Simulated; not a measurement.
# SnTe2 (model cell, started as rutile), mode at q = (-0.5, -0.5, 0) of 63.9i cm⁻¹, pattern of space group no. 84: energy from the parent against largest atomic shift, fitted and tested on a withheld row

System: SnTe2 (model cell, started as rutile), mode at q = (-0.5, -0.5, 0) of 63.9i cm⁻¹, pattern of space group no. 84, 4 Sn and 8 Te in the cell. Cell as run: a = 4.424, b = 9.981, c = 9.981 Å, angles 90.0, 90.0, 90.0°, 12 atoms. From the study “SnTe2 (model cell, started as rutile): following an unstable mode”.

Method: DFT PBE, scalar-relativistic, plane waves, PAW. Settings shared by all rows: cutoff 420 eV, Methfessel-Paxton occupations, smearing width 0.2 eV. Each path keeps the symmetry of its pattern, so a lower phase may lie along a pattern not tried. The q mesh stands for a supercell only 8.8 Å across, so branches between the solved wavevectors are rough. Spin-orbit coupling is left out, which can matter for the heavy elements here. A phonon run warned that its eigensolver left some bands unconverged in a pass. The starting cell was built on a prototype and not taken from a measurement, so the phase need not exist.

Results; the value marked ? is withheld:

```csv
largest atomic shift (Å),energy from the parent (meV/atom)
0,0.00
0.04,-1.25
0.08,-4.74
0.14,?
0.22,-25.75
0.32,-39.16
0.45,-40.89
0.6,-10.83
```

Choose a law, fit it, and give the withheld energy from the parent (largest atomic shift = 0.14 Å).

**Law.** Measured from the parent, where it is zero, the energy is expanded in even powers of the amplitude, as for a mode whose two signs are alike. In symbols, E = c2 u² + c4 u⁴ + c6 u⁶, with energy from the parent in meV/atom.

**Fit.** Least squares on 6 rows gives c2 = -647.651, c4 = 2838.63 and c6 = -3120.45.

```csv
largest atomic shift (Å),computed,fit,computed − fit
0.04,-1.25,-1.029,-0.221
0.08,-4.74,-4.030,-0.710
0.22,-25.75,-25.050,-0.700
0.32,-39.16,-39.905,0.745
0.45,-40.89,-40.659,-0.231
0.6,-10.83,-10.856,0.026
```

The quadratic term is negative, so the parent is unstable along this mode; the fit's minimum lies at u = 0.39 Å, 43.8 meV/atom down.

**Prediction.** At largest atomic shift = 0.14 Å the law predicts -11.627 meV/atom. The computed value is -12.87 meV/atom, 1.243 below the prediction (10.7 % of it). The row lies between fitted rows, so this is an interpolation. The miss is 2.4 times the rms residual of the fit, 0.525.

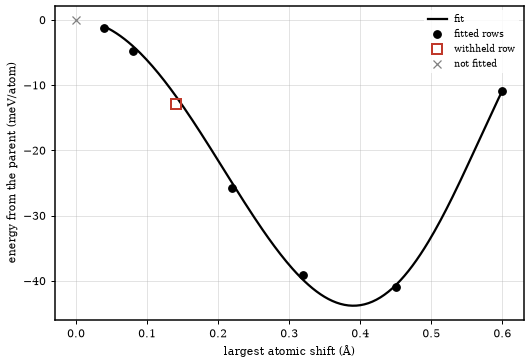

The rows, the fitted law and the withheld row.

Measured cost of this study's runs, whether or not they are used above (PBE, SnTe2, cutoff 420 eV), all on 4 threads of Arm Neoverse V2, shared host:

| run | atoms | k-mesh | q-mesh | runs | wall time |
| --- | --- | --- | --- | --- | --- |
| SCF | 6 | 4×4×4 | – | 1 | 3.4 s |
| cell relaxation | 6 | 6×6×8 | – | 3 | 18 to 64 s each |
| SCF | 6 | 6×6×8 | – | 2 | 6.5 to 7.7 s each |
| DFPT phonons | 6 | 6×6×8 | – | 1 | 2.6 min |
| DFPT phonons | 6 | 6×6×8 | 2×2×2 | 1 | 15 min |
| SCF | 12 | 8×4×4 | – | 16 | 18 to 28 s each |
| cell relaxation | 12 | 8×4×4 | – | 1 | 16 min |

[Logs are printed without paths, hosts, clocks, repeated set-up lines and the standing remarks that a program may print on its own settings, such as how far it seeks lower states.]

[Hosts, paths, dates, database ids (printed as entryN), source tags and the programs' standing remarks are cut or masked in the printed files.]
